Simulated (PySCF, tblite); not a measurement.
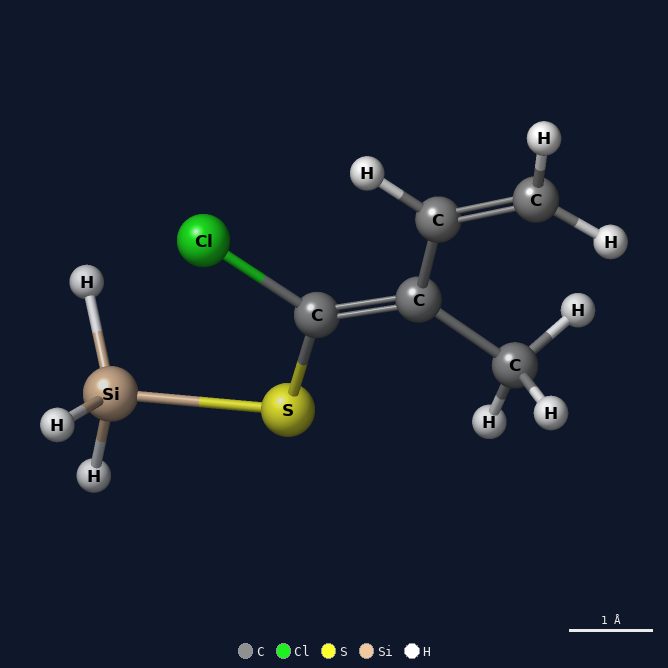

Rendered structure (ball-and-stick style). Multiple sticks mark multiple bonds (one Kekulé form).

Computed geometry: GFN2-xTB optimisation. A GFN2-xTB frequency run at this geometry shows a minimum.

What does the picture show?

Formula C₅H₉ClSSi. As SMILES it reads `C=C/C(C)=C(\Cl)S[SiH3]`. It has no ring. Among its groups: alkene, C–Cl bond, Si–H bond. Coordination: 4 C trigonal planar; 1 C tetrahedral; 1 S bent; 1 Si tetrahedral.

The parts below concern this one geometry. Atoms keep their numbers from picture to picture.

**Bond orders**

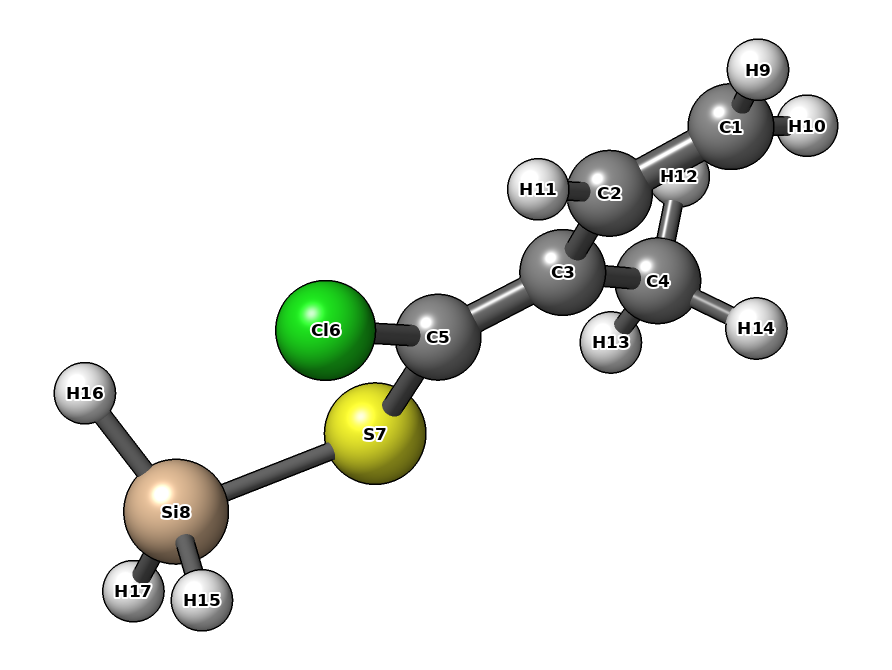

The thickness of each stick grows with its Mayer bond order. A GFN2-xTB frequency run at this geometry shows a minimum. Computed with PBE0/pcSseg-1 (PySCF 2.14.0).

**Which bond between heavy atoms has the highest Mayer bond order?**

C1–C2, 1.92, at a length of 1.331 Å.

List the Mayer bond orders of C1–C2, C2–C3, C3–C4, C3–C5, C5–Cl6, C5–S7, S7–Si8 (bonds between heavy atoms, one of each equivalent set). Atoms whose distances differ by more than 0.02 Å in this geometry are listed apart.

```csv
bond,Mayer order,length (Å)
C1–C2,1.92,1.331
C2–C3,1.15,1.450
C3–C4,1.09,1.500
C3–C5,1.63,1.346
C5–Cl6,1.06,1.737
C5–S7,1.07,1.758
S7–Si8,0.87,2.169
```

**Dipole moment**

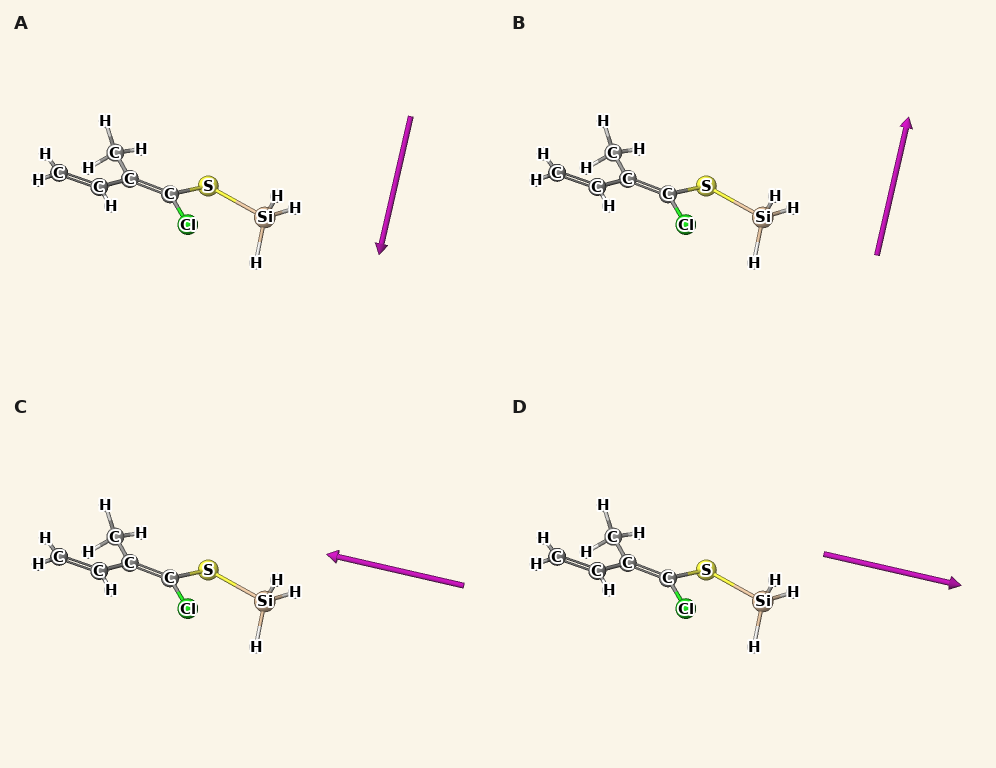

The same molecule four times, each with an arrow. A GFN2-xTB frequency run at this geometry shows a minimum. Properties computed with PBE0/pcSseg-1, gas phase (PySCF 2.14.0).

**Which arrow points along the dipole moment, from the negative to the positive end?**

D. The dipole moment is 0.35 D.

**Charges**

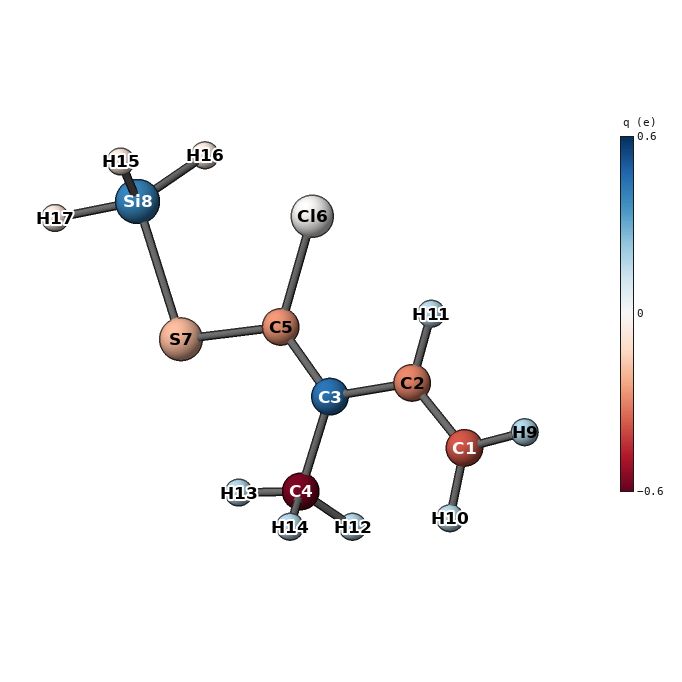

Atoms are coloured by their ESP-fitted charges. A GFN2-xTB frequency run at this geometry shows a minimum. Properties computed with PBE0/pcSseg-1, gas phase (PySCF 2.14.0).

**Which atom carries the highest charge (most positive or least negative)?**

C3 (0.44 e).

**And the lowest?**

C4 (−0.57 e).

List the ESP-fitted charges.

```tsv
atom	value (e)
C1	−0.37
C2	−0.29
C3	0.44
C4	−0.57
C5	−0.27
Cl6	−0.01
S7	−0.20
Si8	0.40
H9	0.18
H10	0.17
H11	0.17
H12	0.17
H13	0.18
H14	0.17
H15	−0.06
H16	−0.06
H17	−0.06
```

**Quadrupole coupling**

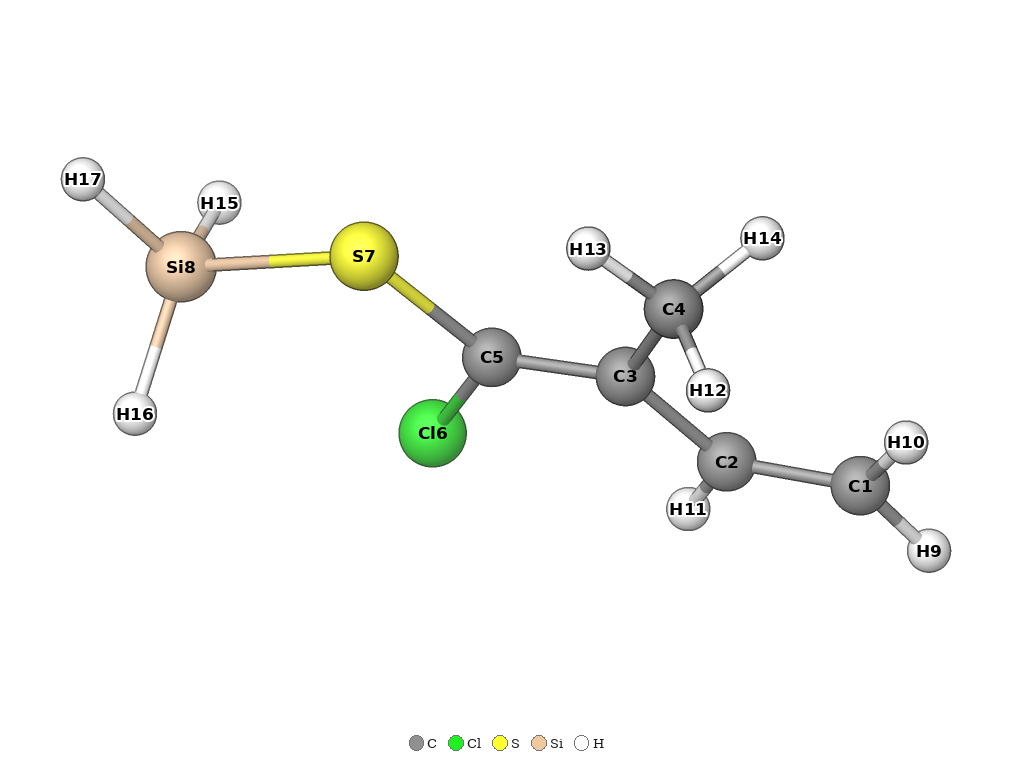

A GFN2-xTB frequency run at this geometry shows a minimum. Electric field gradients from the ground-state density, PBE0/pcSseg-1 (PySCF 2.14.0), non-relativistic apart from any core potentials.

Give the largest field-gradient component, the quadrupole coupling constant and the asymmetry for 35Cl at Cl6 (Q = −81.7 mb), 33S at S7 (Q = −67.81 mb), 2H at H9 (Q = 2.86 mb), 2H at H10 (Q = 2.86 mb).

| atom | V_zz (a.u.) | e²qQ/h (MHz) | η |
| --- | --- | --- | --- |
| Cl6 | 3.814 | −73.2 | 0.02 |
| S7 | 2.217 | −35.3 | 0.84 |
| H9 | 0.338 | 0.227 | 0.05 |
| H10 | 0.339 | 0.228 | 0.06 |

The geometry is semi-empirical. Around Si such bond lengths and angles can be off by a tenth of an ångström or more and by several degrees, and values that hang on the shape move with them.

Wall time with 17 atoms in the input: PBE0/pcSseg-1 NMR shielding in PySCF, 67 s, on one thread of Arm Neoverse N1. The hosts were shared with other jobs.
